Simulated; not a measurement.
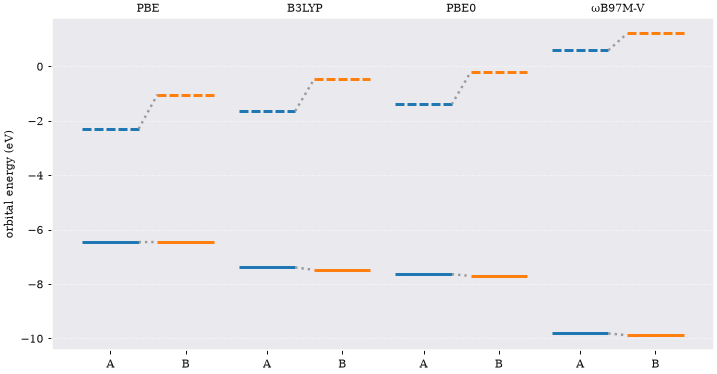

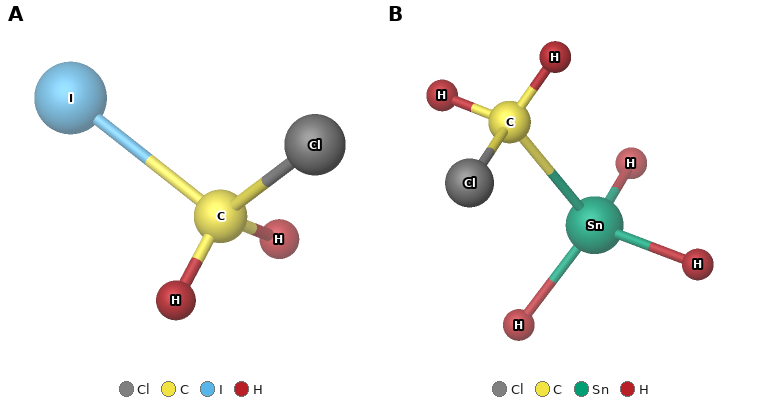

One change: A, CH₂ClI (SMILES ClCI), becomes B, CH₅ClSn (SMILES Cl[CH2][SnH3]). I on C is replaced by SnH₃. HOMO (solid) and LUMO (dashed) computed in def2-TZVPP at PBE0-D4/def2-TZVP geometries, both minima by their frequencies, gas phase. Empty levels above zero depend strongly on the basis.

Q: What does the change do to HOMO and LUMO?

A: PBE: the HOMO hardly moves, the LUMO rises by 1.26 eV, and the separation goes from 4.16 to 5.42 eV. B3LYP: the HOMO falls by 0.09 eV, the LUMO rises by 1.17 eV, and the separation goes from 5.75 to 7.00 eV. PBE0: the HOMO falls by 0.07 eV, the LUMO rises by 1.18 eV, and the separation goes from 6.24 to 7.49 eV. ωB97M-V: the HOMO falls by 0.06 eV, the LUMO rises by 0.62 eV, and the separation goes from 10.41 to 11.09 eV.

Q: Do the functionals agree on the effect?

A: They agree on the direction for both levels; the HOMO shift lies between −0.09 and 0.00 eV and the LUMO shift between 0.62 and 1.26 eV, while the separations themselves differ by up to 6.2 eV between functionals.

Known limits of this run: core potentials past krypton; spin-orbit coupling is left out, and with Sn and I it can shift these values.
